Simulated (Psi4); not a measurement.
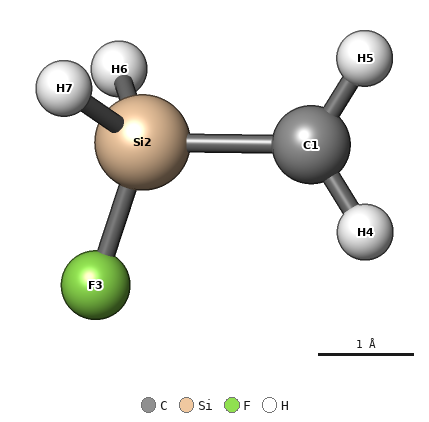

*The structure as given in the input (ball-and-stick view, seen at a tilt; atoms are numbered from 1 in the order of the input).*

## CH₄FSi: energy and gradient calculation

- system: CH₄FSi, multiplicity 2, SMILES [CH2][SiH2]F
- method: HF/def2-SVP, UHF (Psi4 1.11)

The geometry comes from this level: PBE0-D4/def2-TZVP.

**Input (ch4fsi.inp)**
```
memory 1.6 GB

molecule {
  0 2
  C
  Si 1 R2
  F 2 R3 1 A3
  H 1 R4 2 A4 3 D4
  H 1 R5 4 A5 2 D5
  H 2 R6 3 A6 1 D6
  H 2 R7 6 A7 3 D7

  R2 = 1.828093
  R3 = 1.6013
  A3 = 108.95364
  R4 = 1.085294
  A4 = 122.58859
  D4 = -1.70039
  R5 = 1.085888
  A5 = 115.10115
  D5 = 179.81486
  R6 = 1.486285
  A6 = 107.75494
  D6 = 121.27551
  R7 = 1.486491
  A7 = 108.99041
  D7 = -116.52394
  symmetry c1
}

set {
  basis         def2-SVP
  reference     uhf
  puream        true
  e_convergence 1e-09
  d_convergence 1e-08
  scf_type      pk
  maxiter       200
}

e_tot, wfn = gradient('scf', return_wfn=True)
oeprop(wfn, 'QUADRUPOLE', 'MULLIKEN_CHARGES', 'MAYER_INDICES')
```

Machine: 1 thread of Intel Xeon @ 2.90GHz (Ice Lake), 16 GiB of memory available, shared host.

Run as:
```bash
psi4 -n 1 ch4fsi.inp ch4fsi.out
```

**The program's output**
```
Psi4 1.11 release

gradient() will perform analytic gradient computation.

   => Loading Basis Set <=

    Name: DEF2-SVP
    Role: ORBITAL
    Keyword: BASIS

         ---------------------------------------------------------
                                   SCF
                              UHF Reference
                        1 Threads,   1525 MiB Core
         ---------------------------------------------------------

  ==> Geometry <==

    Molecular point group: c1
    Full point group: C1

    Geometry (in Angstrom), charge = 0, multiplicity = 2:

       Center              X                  Y                   Z               Mass
    ------------   -----------------  -----------------  -----------------  -----------------
         C           -0.000056385199     0.435294526936    -1.577195443131    12.000000000000
         SI          -0.000056385199     0.435294526936     0.250897556869    27.976926534650
         F           -0.000056385199    -1.079185700510     0.771004594577    18.998403162730
         H            0.027077390324    -0.478727770413    -2.161738054589     1.007825032230
         H           -0.024112858965     1.352737683226    -2.157602274234     1.007825032230
         H           -1.209850678514     1.102642252174     0.798700334069     1.007825032230
         H            1.210185664008     1.100337989361     0.801067411096     1.007825032230

  Running in c1 symmetry.

  Rotational constants: A =      0.71334  B =      0.24051  C =      0.19196 [cm^-1]
  Rotational constants: A =  21385.40836  B =   7210.30702  C =   5754.82487 [MHz]
  Nuclear repulsion =  107.849738465754371

  Charge       = 0
  Multiplicity = 2
  Electrons    = 33
  Nalpha       = 17
  Nbeta        = 16

  ==> Algorithm <==

  SCF Algorithm Type is PK.
  DIIS enabled.
  MOM disabled.
  Fractional occupation disabled.
  Guess Type is SAD.
  Energy threshold   = 1.00e-09
  Density threshold  = 1.00e-08
  Integral threshold = 1.00e-12

  ==> Primary Basis <==

  Basis Set: DEF2-SVP
    Blend: DEF2-SVP
    Number of shells: 32
    Number of basis functions: 66
    Number of Cartesian functions: 69
    Spherical Harmonics?: true
    Max angular momentum: 2

  ==> Integral Setup <==

  Using in-core PK algorithm.
   Calculation information:
      Number of atoms:                   7
      Number of AO shells:              32
      Number of primitives:             62
      Number of atomic orbitals:        69
      Number of basis functions:        66

      Integral cutoff                 1.00e-12
      Number of threads:                 1

  Performing in-core PK
  Using 4890732 doubles for integral storage.
  We computed 134986 shell quartets total.
  Whereas there are 139656 unique shell quartets.

  ==> DiskJK: Disk-Based J/K Matrices <==

    J tasked:                  Yes
    K tasked:                  Yes
    wK tasked:                  No
    Memory [MiB]:             1144
    Schwarz Cutoff:          1E-12

  Minimum eigenvalue in the overlap matrix is 1.1616497437E-02.
  Reciprocal condition number of the overlap matrix is 2.5250414230E-03.
    Using symmetric orthogonalization.

  ==> Pre-Iterations <==

  SCF Guess: Superposition of Atomic Densities via on-the-fly atomic UHF (no occupation information).

   -------------------------
    Irrep   Nso     Nmo
   -------------------------
     A         66      66
   -------------------------
    Total      66      66
   -------------------------

  ==> Iterations <==

                        Total Energy        Delta E     RMS |[F,P]|

   @UHF iter SAD:  -427.46302333788077   -4.27463e+02   0.00000e+00
   @UHF iter   1:  -428.29028241757254   -8.27259e-01   5.51527e-03 DIIS/ADIIS
   @UHF iter   2:  -428.36505795548800   -7.47755e-02   2.94292e-03 DIIS/ADIIS
   @UHF iter   3:  -428.38156385094317   -1.65059e-02   6.46732e-04 DIIS/ADIIS
   @UHF iter   4:  -428.38408196482106   -2.51811e-03   2.39830e-04 DIIS/ADIIS
   @UHF iter   5:  -428.38436333076550   -2.81366e-04   9.85686e-05 DIIS
   @UHF iter   6:  -428.38444751848363   -8.41877e-05   4.27599e-05 DIIS
   @UHF iter   7:  -428.38446536389705   -1.78454e-05   1.30092e-05 DIIS
   @UHF iter   8:  -428.38446696147588   -1.59758e-06   3.40708e-06 DIIS
   @UHF iter   9:  -428.38446705804125   -9.65654e-08   1.08188e-06 DIIS
   @UHF iter  10:  -428.38446706737022   -9.32897e-09   2.61196e-07 DIIS
   @UHF iter  11:  -428.38446706787886   -5.08635e-10   6.58243e-08 DIIS
   @UHF iter  12:  -428.38446706791069   -3.18323e-11   2.43415e-08 DIIS
   @UHF iter  13:  -428.38446706791569   -5.00222e-12   9.78590e-09 DIIS
  Energy and wave function converged.

  ==> Post-Iterations <==

   @Spin Contamination Metric:   9.751718379E-03
   @S^2 Expected:                7.500000000E-01
   @S^2 Observed:                7.597517184E-01
   @S   Expected:                5.000000000E-01
   @S   Observed:                5.000000000E-01

    Orbital Energies [Eh]
    ---------------------

    Alpha Occupied:

       1A    -68.799910     2A    -26.269461     3A    -11.249980
       4A     -6.165803     5A     -4.278210     6A     -4.275867
       7A     -4.275514     8A     -1.552232     9A     -0.955797
      10A     -0.754406    11A     -0.663600    12A     -0.662185
      13A     -0.630491    14A     -0.588631    15A     -0.503361
      16A     -0.500481    17A     -0.397371

    Alpha Virtual:

      18A      0.157448    19A      0.187479    20A      0.222678
      21A      0.244824    22A      0.257062    23A      0.288191
      24A      0.334382    25A      0.467320    26A      0.569573
      27A      0.573794    28A      0.630981    29A      0.654228
      30A      0.670708    31A      0.671160    32A      0.721211
      33A      0.741721    34A      0.785065    35A      0.890673
      36A      0.914132    37A      0.980306    38A      1.113180
      39A      1.133797    40A      1.142393    41A      1.429495
      42A      1.562634    43A      1.579184    44A      1.585787
      45A      1.642102    46A      1.801051    47A      1.829052
      48A      1.881045    49A      1.891206    50A      1.917138
      51A      1.963726    52A      2.077854    53A      2.196752
      54A      2.287834    55A      2.351323    56A      2.355002
      57A      2.425667    58A      2.534207    59A      2.720312
      60A      3.147032    61A      3.227965    62A      3.471374
      63A      3.473209    64A      3.563780    65A      3.574004
      66A      3.962260

    Beta Occupied:

       1A    -68.800671     2A    -26.269730     3A    -11.227013
       4A     -6.166938     5A     -4.278879     6A     -4.277251
       7A     -4.276683     8A     -1.552858     9A     -0.872442
      10A     -0.749184    11A     -0.663063    12A     -0.661491
      13A     -0.624204    14A     -0.575180    15A     -0.481971
      16A     -0.478912

    Beta Virtual:

      17A      0.083755    18A      0.158843    19A      0.197181
      20A      0.226319    21A      0.251255    22A      0.288253
      23A      0.295178    24A      0.338586    25A      0.476027
      26A      0.570303    27A      0.579772    28A      0.647957
      29A      0.667932    30A      0.674273    31A      0.697350
      32A      0.730907    33A      0.811077    34A      0.846440
      35A      0.912997    36A      0.928701    37A      0.982991
      38A      1.116519    39A      1.142039    40A      1.156395
      41A      1.475716    42A      1.563914    43A      1.579519
      44A      1.586027    45A      1.667923    46A      1.803777
      47A      1.837735    48A      1.880756    49A      1.902838
      50A      1.926737    51A      1.966900    52A      2.079645
      53A      2.253705    54A      2.296507    55A      2.364477
      56A      2.402216    57A      2.448427    58A      2.567832
      59A      2.733479    60A      3.160086    61A      3.238007
      62A      3.471175    63A      3.472999    64A      3.563634
      65A      3.573969    66A      3.962049

    Final Occupation by Irrep:
              A
    DOCC [    16 ]
    SOCC [     1 ]
    NA   [    17 ]
    NB   [    16 ]

  @UHF Final Energy:  -428.38446706791569

   => Energetics <=

    Nuclear Repulsion Energy =            107.8497384657543705
    One-Electron Energy =                -807.9886404928863612
    Two-Electron Energy =                 271.7544349592162689
    Total Energy =                       -428.3844670679156934

  UHF NO Occupations:
  HONO-2 :   15  A 1.9991778
  HONO-1 :   16  A 1.9968518
  HONO-0 :   17  A 1.0000000
  LUNO+0 :   18  A 0.0031482
  LUNO+1 :   19  A 0.0008222
  LUNO+2 :   20  A 0.0006456
  LUNO+3 :   21  A 0.0002334

Computation Completed

Properties will be evaluated at   0.000000,   0.000000,   0.000000 [a0]

Properties computed using the SCF density matrix

 Multipole Moments:

 ------------------------------------------------------------------------------------
     Multipole            Electronic (a.u.)      Nuclear  (a.u.)        Total (a.u.)
 ------------------------------------------------------------------------------------

 L = 1.  Multiply by 2.5417464519 to convert [e a0] to [Debye]
 Dipole X            :         -0.0024775            0.0031452            0.0006677
 Dipole Y            :         -3.3648220            3.9121288            0.5473068
 Dipole Z            :          2.7594545           -3.2713769           -0.5119224
 Magnitude           :                                                    0.7494062

 ------------------------------------------------------------------------------------

	total time  =          1 seconds =       0.02 minutes

         ------------------------------------------------------------
                                   SCF GRAD
         ------------------------------------------------------------

  ==> Geometry <==

    Molecular point group: c1
    Full point group: C1

    Geometry (in Angstrom), charge = 0, multiplicity = 2:

       Center              X                  Y                   Z               Mass
    ------------   -----------------  -----------------  -----------------  -----------------
         C           -0.000056385199     0.435294526936    -1.577195443131    12.000000000000
         SI          -0.000056385199     0.435294526936     0.250897556869    27.976926534650
         F           -0.000056385199    -1.079185700510     0.771004594577    18.998403162730
         H            0.027077390324    -0.478727770413    -2.161738054589     1.007825032230
         H           -0.024112858965     1.352737683226    -2.157602274234     1.007825032230
         H           -1.209850678514     1.102642252174     0.798700334069     1.007825032230
         H            1.210185664008     1.100337989361     0.801067411096     1.007825032230

  Nuclear repulsion =  107.849738465754371

  ==> Basis Set <==

  Basis Set: DEF2-SVP
    Blend: DEF2-SVP
    Number of shells: 32
    Number of basis functions: 66
    Number of Cartesian functions: 69
    Spherical Harmonics?: true
    Max angular momentum: 2

  ==> DirectJKGrad: Integral-Direct SCF Gradients <==

    Gradient:                    1
    J tasked:                  Yes
    K tasked:                  Yes
    wK tasked:                  No
    Integrals threads:           1
    Schwarz Cutoff:          1E-12

  -Total Gradient:
     Atom            X                  Y                   Z
    ------   -----------------  -----------------  -----------------
       1        0.000026245549     0.000689363040     0.008607915961
       2       -0.000058870368    -0.012907830564    -0.009057687267
       3        0.000021178267     0.008577902902    -0.002350957698
       4       -0.000015986969    -0.000050149061     0.000421479028
       5        0.000000394866     0.000175832150     0.000270922637
       6       -0.002780162067     0.001757739925     0.001047261260
       7        0.002807200722     0.001757141609     0.001061066081

	total time  =          1 seconds =       0.02 minutes

Properties will be evaluated at   0.000000,   0.000000,   0.000000 [a0]
OEProp: No title given, name of density matrix used for the following properties is 'SCF alpha density'

 Multipole Moments:

 ------------------------------------------------------------------------------------
     Multipole            Electronic (a.u.)      Nuclear  (a.u.)        Total (a.u.)
 ------------------------------------------------------------------------------------

 L = 1.  Multiply by 2.5417464519 to convert [e a0] to [Debye]
 Dipole X            :         -0.0024775            0.0031452            0.0006677
 Dipole Y            :         -3.3648220            3.9121288            0.5473068
 Dipole Z            :          2.7594545           -3.2713769           -0.5119224
 Magnitude           :                                                    0.7494062

 L = 2.  Multiply by 1.3450342976 to convert [e a0^2] to [Debye ang]
 Quadrupole XX       :        -30.4581733           10.4618012          -19.9963721
 Quadrupole XY       :          0.1410759           -0.1712094           -0.0301335
 Quadrupole XZ       :          0.0040283           -0.0122553           -0.0082270
 Quadrupole YY       :        -86.8669064           66.9826260          -19.8842804
 Quadrupole YZ       :         36.9839862          -36.4264362            0.5575501
 Quadrupole ZZ       :       -132.0972590          113.4334100          -18.6638490
 Traceless XX        :         52.6826063          -53.1641445           -0.4815383
 Traceless YY        :         -3.7261268            3.3566802           -0.3694466
 Traceless ZZ        :        -48.9564794           49.8074643            0.8509848

 ------------------------------------------------------------------------------------
  Mulliken Charges: (a.u.)
   Center  Symbol    Alpha    Beta     Spin     Total
       1     C     3.80910  2.60519  1.20390 -0.41429
       2    SI     6.43489  6.51682 -0.08193  1.04828
       3     F     4.73771  4.73969 -0.00198 -0.47741
       4     H     0.40820  0.49429 -0.08610  0.09751
       5     H     0.41430  0.49933 -0.08503  0.08637
       6     H     0.59759  0.57275  0.02484 -0.17034
       7     H     0.59821  0.57191  0.02630 -0.17013

   Total alpha = 17.00000, Total beta = 16.00000, Total charge = -0.00000

  Mayer Bond Indices:

  Total Bond Index:
  Irrep: 1 Size: 7 x 7

                 1                   2                   3                   4                   5

    1     0.00000000000000     0.97080862065020     0.00175634964047     0.96570296292679     0.96098008538708
    2     0.97080862065020     0.00000000000000     0.86333953965822     0.00551435853467     0.00754036974257
    3     0.00175634964047     0.86333953965822     0.00000000000000     0.00237976931537     0.00303414657574
    4     0.96570296292679     0.00551435853467     0.00237976931537     0.00000000000000    -0.00187691516889
    5     0.96098008538708     0.00754036974257     0.00303414657574    -0.00187691516889     0.00000000000000
    6    -0.00420781081681     0.94397066367464     0.00240640014243     0.00186077933366    -0.00003994962285
    7    -0.00405281589803     0.94397734771832     0.00238327564101     0.00163604149671     0.00002447461323

                 6                   7

    1    -0.00420781081681    -0.00405281589803
    2     0.94397066367464     0.94397734771832
    3     0.00240640014243     0.00238327564101
    4     0.00186077933366     0.00163604149671
    5    -0.00003994962285     0.00002447461323
    6     0.00000000000000    -0.00100069848249
    7    -0.00100069848249     0.00000000000000

  Alpha Contribution:
  Irrep: 1 Size: 7 x 7

                 1                   2                   3                   4                   5

    1     0.00000000000000     0.49714936077769     0.00095578376744     0.47490337151584     0.47412986582096
    2     0.49714936077769     0.00000000000000     0.43426251021370     0.00347641339001     0.00423955442752
    3     0.00095578376744     0.43426251021370     0.00000000000000     0.00123892471088     0.00175575104223
    4     0.47490337151584     0.00347641339001     0.00123892471088     0.00000000000000    -0.00098840753685
    5     0.47412986582096     0.00423955442752     0.00175575104223    -0.00098840753685     0.00000000000000
    6    -0.00438914052622     0.46666911441111     0.00099592167275     0.00101039104306     0.00003199059052
    7    -0.00430181451307     0.46627272611642     0.00097672033782     0.00088856999666     0.00006371484025

                 6                   7

    1    -0.00438914052622    -0.00430181451307
    2     0.46666911441111     0.46627272611642
    3     0.00099592167275     0.00097672033782
    4     0.00101039104306     0.00088856999666
    5     0.00003199059052     0.00006371484025
    6     0.00000000000000    -0.00007751332038
    7    -0.00007751332038     0.00000000000000

  Beta Contribution:
  Irrep: 1 Size: 7 x 7

                 1                   2                   3                   4                   5

    1     0.00000000000000     0.47365925987251     0.00080056587303     0.49079959141095     0.48685021956611
    2     0.47365925987251     0.00000000000000     0.42907702944452     0.00203794514467     0.00330081531505
    3     0.00080056587303     0.42907702944452     0.00000000000000     0.00114084460449     0.00127839553351
    4     0.49079959141095     0.00203794514467     0.00114084460449     0.00000000000000    -0.00088850763204
    5     0.48685021956611     0.00330081531505     0.00127839553351    -0.00088850763204     0.00000000000000
    6     0.00018132970940     0.47730154926353     0.00141047846969     0.00085038829060    -0.00007194021337
    7     0.00024899861504     0.47770462160190     0.00140655530319     0.00074747150005    -0.00003924022701

                 6                   7

    1     0.00018132970940     0.00024899861504
    2     0.47730154926353     0.47770462160190
    3     0.00141047846969     0.00140655530319
    4     0.00085038829060     0.00074747150005
    5    -0.00007194021337    -0.00003924022701
    6     0.00000000000000    -0.00092318516211
    7    -0.00092318516211     0.00000000000000

  Atomic Valences:

 #  #
 Irrep: 1
      1:    2.890987391889694
      2:    3.735150899978630
      3:    0.875299480973244
      4:    0.975216996438320
      5:    0.969662211526881
      6:    0.942989384228571
      7:    0.942967625088748

    Psi4 run time: 0:00:02.66
```

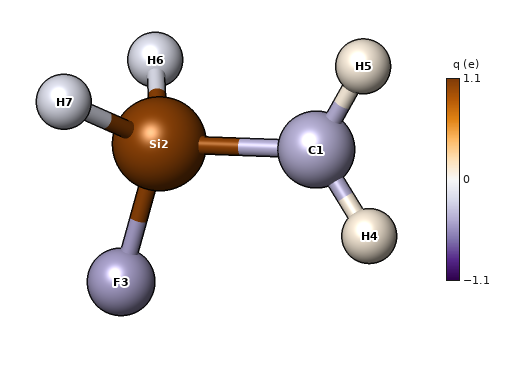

*Mulliken charges, as the colour of each atom (ball-and-stick view, seen at a tilt; atoms are numbered from 1 in the order of the input).*

By element: C −0.41, Si +1.05, F −0.48 and H −0.17 to +0.10 e.

**Key numbers**

```json
{"quantity": "outcome", "value": "converged"}
{"quantity": "total energy", "value": "−428.384467 hartree"}
{"quantity": "basis functions", "value": "66"}
{"quantity": "largest force", "value": "0.811 eV/Å"}
{"quantity": "⟨S²⟩", "value": "0.760"}
{"quantity": "dipole moment", "value": "1.90 D"}
{"quantity": "wall time", "value": "4.2 s"}
{"quantity": "peak memory", "value": "0.22 GiB"}
```
